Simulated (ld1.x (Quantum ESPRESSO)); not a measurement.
# A TM potential for dysprosium, from input to tests

Task: generate the file, and judge it by its errors in other configurations, its logarithmic derivatives, its ghosts and its cutoff.

Method: ld1.x (Quantum ESPRESSO) 7.5, PBEsol, scalar-relativistic.

## (1) Starting point

Typed settings, in words:

- element: dysprosium (Dy, Z = 66)
- type: norm-conserving Troullier–Martins (Kleinman–Bylander form)
- frozen core: [Xe]
- valence charge: 12
- reference configuration: 4f9 5d1 6s2 6p0
- partial waves: 6s (bound): rc 2.65 bohr; 6p (bound, empty): rc 3.95 bohr; 5d (bound): rc 2.30 bohr; 4f (bound): rc 0.90 bohr
- local potential: all-electron potential smoothed inside 0.75 bohr (lloc = -1)
- core correction: Bessel-smoothed model core inside 0.40 bohr

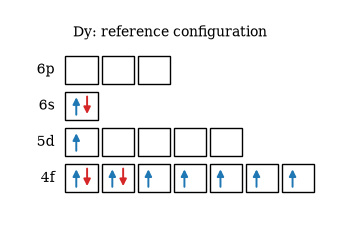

The outer shells as boxes. The arrows follow Hund's rule for the drawing; the calculation itself is spin-unpolarised.

An earlier all-electron run gives the scale for the radii.

All-electron outer shells of the reference configuration (PBEsol, scalar-relativistic, ld1.x):

```json
{"shell": "5s", "level (eV)": "-52.86", "outermost node (bohr)": "0.63", "outermost maximum (bohr)": "1.14"}
{"shell": "5p", "level (eV)": "-28.53", "outermost node (bohr)": "0.67", "outermost maximum (bohr)": "1.30"}
{"shell": "4f", "level (eV)": "-9.22", "outermost node (bohr)": "–", "outermost maximum (bohr)": "0.53"}
{"shell": "6s", "level (eV)": "-4.29", "outermost node (bohr)": "1.54", "outermost maximum (bohr)": "3.27"}
{"shell": "5d", "level (eV)": "-2.33", "outermost node (bohr)": "0.76", "outermost maximum (bohr)": "1.91"}
{"shell": "6p", "level (eV)": "-1.31", "outermost node (bohr)": "1.86", "outermost maximum (bohr)": "4.47"}
```

## (2) Generation

Input file Dy.in:

```
 &input
   title='Dy', zed=66., rel=1, dft='PBESOL', iswitch=3,
   config='[Xe] 4f9 5d1 6s2 6p0',
   nld=4, rlderiv=4.30, eminld=-3.0, emaxld=5.0, deld=0.02
 /
 &inputp
   pseudotype=2, tm=.true., lloc=-1, rcloc=0.75,
   nlcc=.true., new_core_ps=.true., rcore=0.40,
   file_pseudopw='Dy.UPF', file_wfcaegen='ae.wfc', file_wfcncgen='nc.wfc', file_beta='beta', file_chi='chi'
 /
4
6S  1  0   2.00   0.00  2.65  2.65  0.0
6P  2  1   0.00   0.00  3.95  3.95  0.0
5D  3  2   1.00   0.00  2.30  2.30  0.0
4F  4  3   9.00   0.00  0.90  0.90  0.0
 &test
   configts(1)='4f9 5d1 6s2 6p0'
 /
```

Command:

```sh
ld1.x < Dy.in > Dy.out
```

The output, Dy.out (without the banner and most projector matrices):

```text
     Program LD1 v.7.5
     --------------------------- All-electron run ----------------------------

     Dy
     scalar relativistic calculation

     atomic number is 66.00
     dft =PBESOL   lsd =0 sic =0 latt =0  beta=0.20 tr2=1.0E-14
     Exchange-correlation= PBESOL
                           (   1   4  10   8   0   0   0)
     mesh =1265 r(mesh) = 100.51885 a.u. xmin = -7.00 dx = 0.01250
     1 Ry =  13.60569312 eV, c = 137.03599908

     n l     nl                  e(Ry)          e(Ha)          e(eV)
     1 0     1S 1( 2.00)     -3943.0213     -1971.5107    -53647.5384
     2 0     2S 1( 2.00)      -657.0612      -328.5306     -8939.7729
     2 1     2P 1( 6.00)      -583.0953      -291.5477     -7933.4161
     3 0     3S 1( 2.00)      -146.6955       -73.3478     -1995.8945
     3 1     3P 1( 6.00)      -123.9943       -61.9972     -1687.0285
     4 0     4S 1( 2.00)       -29.4284       -14.7142      -400.3932
     4 1     4P 1( 6.00)       -21.9449       -10.9724      -298.5755
     3 2     3D 1(10.00)       -94.7964       -47.3982     -1289.7705
     5 0     5S 1( 2.00)        -3.8848        -1.9424       -52.8549
     5 1     5P 1( 6.00)        -2.0966        -1.0483       -28.5251
     4 2     4D 1(10.00)       -11.7561        -5.8780      -159.9495
     4 3     4F 1( 9.00)        -0.6778        -0.3389        -9.2220
     5 2     5D 1( 1.00)        -0.1715        -0.0858        -2.3340
     6 0     6S 1( 2.00)        -0.3150        -0.1575        -4.2858
     6 1     6P 1( 0.00)        -0.0964        -0.0482        -1.3115

     final scf error:  5.1E-15 reached in  31 iterations

     Etot =  -24306.163866 Ry,  -12153.081933 Ha, -330702.206564 eV

     Ekin =   26224.033980 Ry,   13112.016990 Ha,  356796.158775 eV
     Encl =  -59463.403330 Ry,  -29731.701665 Ha, -809040.817752 eV
     Eh   =    9450.398563 Ry,    4725.199282 Ha,  128579.222739 eV
     Exc  =    -517.193080 Ry,    -258.596540 Ha,   -7036.770325 eV

     normalization and overlap integrals

     s(1S/1S) =  1.000000  <r> =   0.0211  <r2> =    0.0006  r(max) =   0.0134
     s(2S/2S) =  1.000000  <r> =   0.0898  <r2> =    0.0095  r(max) =   0.0760
     s(2P/2P) =  1.000000  <r> =   0.0795  <r2> =    0.0077  r(max) =   0.0614
     s(3S/3S) =  1.000000  <r> =   0.2346  <r2> =    0.0629  r(max) =   0.2145
     s(3P/3P) =  1.000000  <r> =   0.2335  <r2> =    0.0632  r(max) =   0.2118
     s(4S/4S) =  1.000000  <r> =   0.5295  <r2> =    0.3165  r(max) =   0.4955
     s(4P/4P) =  1.000000  <r> =   0.5609  <r2> =    0.3579  r(max) =   0.5145
     s(3D/3D) =  1.000000  <r> =   0.2122  <r2> =    0.0529  r(max) =   0.1734
     s(5S/5S) =  1.000000  <r> =   1.2818  <r2> =    1.8494  r(max) =   1.1449
     s(5P/5P) =  1.000000  <r> =   1.5086  <r2> =    2.5901  r(max) =   1.2974
     s(4D/4D) =  1.000000  <r> =   0.6077  <r2> =    0.4286  r(max) =   0.5341
     s(4F/4F) =  1.000000  <r> =   0.8176  <r2> =    0.8842  r(max) =   0.5341
     s(5D/5D) =  1.000000  <r> =   2.8408  <r2> =   10.0899  r(max) =   1.9114
     s(6S/6S) =  1.000000  <r> =   3.8692  <r2> =   17.0253  r(max) =   3.2718
     s(6P/6P) =  1.000000  <r> =   5.5003  <r2> =   35.0560  r(max) =   4.4720

     ------------------------ End of All-electron run ------------------------

     --------------------- Generating NC pseudopotential ---------------------

      Generating local potential from pseudized AE potential:
      Matching radius rcloc =   0.7500

      Local pseudo, rcloc= 0.749 Estimated cut-off energy=    44.05 Ry

      Computing core charge for nlcc:

       r > 0.40 : true rho core
      Core charge pseudized with two Bessel functions
      Integrated core pseudo-charge :  32.55

      Wfc   6S  rcut= 2.679  Using Troullier-Martins method

      Wfc   6P  rcut= 3.996  Using Troullier-Martins method

      Wfc   5D  rcut= 2.306  Using Troullier-Martins method

      Wfc   4F  rcut= 0.892  Using Troullier-Martins method

     ------------------- End of pseudopotential generation -------------------

     [... the all-electron block is printed once more ...]


     Computing logarithmic derivative in   4.28069
     Computing logarithmic derivative in   4.28069
     Computing the partial wave expansion
     R is outside the sphere for l=    0 j= 0.00
     R is outside the sphere for l=    1 j= 0.00
     R is outside the sphere for l=    2 j= 0.00
     R is outside the sphere for l=    3 j= 0.00

     ---------------------- Testing the pseudopotential ----------------------

     Dy
     scalar relativistic calculation

     atomic number is 66.00   valence charge is 12.00
     dft =PBESOL   lsd =0 sic =0 latt =0  beta=0.20 tr2=1.0E-14
     mesh =1265 r(mesh) = 100.51885 xmin = -7.00 dx = 0.01250

     n l     nl             e AE (Ry)        e PS (Ry)    De AE-PS (Ry)
     4 3     4F   1( 9.00)       -0.67780       -0.67765       -0.00016
     3 2     5D   1( 1.00)       -0.17155       -0.17155       -0.00000
     1 0     6S   1( 2.00)       -0.31500       -0.31500       -0.00000
     2 1     6P   1( 0.00)       -0.09639       -0.09639       -0.00000

     eps = 1.1E-15  iter =  8

     Etot =  -24306.163866 Ry,  -12153.081933 Ha, -330702.206564 eV
     Etotps =  -220.811068 Ry,    -110.405534 Ha,   -3004.287633 eV

     Ekin =     353.378756 Ry,     176.689378 Ha,    4807.962908 eV
     Encl =    -485.787277 Ry,    -242.893639 Ha,   -6609.472616 eV
     Ehrt =     112.251837 Ry,      56.125918 Ha,    1527.264040 eV
     Ecxc =    -136.884075 Ry,     -68.442038 Ha,   -1862.402724 eV
     (Ecc =    -103.317661 Ry,     -51.658831 Ha,   -1405.708396 eV)
     Epseu=     -63.770308 Ry,     -31.885154 Ha,    -867.639241 eV

     ---------------------- End of pseudopotential test ----------------------
```

Run time: 2.9 s. Hardware: 1 thread of Neoverse-V1, shared host. (Generation and the later configuration tests together.)

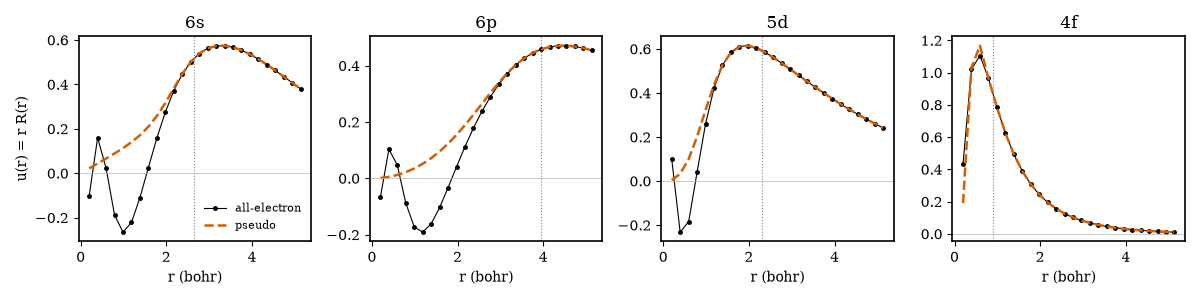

All-electron and pseudo partial waves (6s, 6p, 5d, 4f), with the matching radii dotted. The curves join 26 sampled radii, too few to resolve the innermost nodes.

(Part 1 of 2 ends here.)
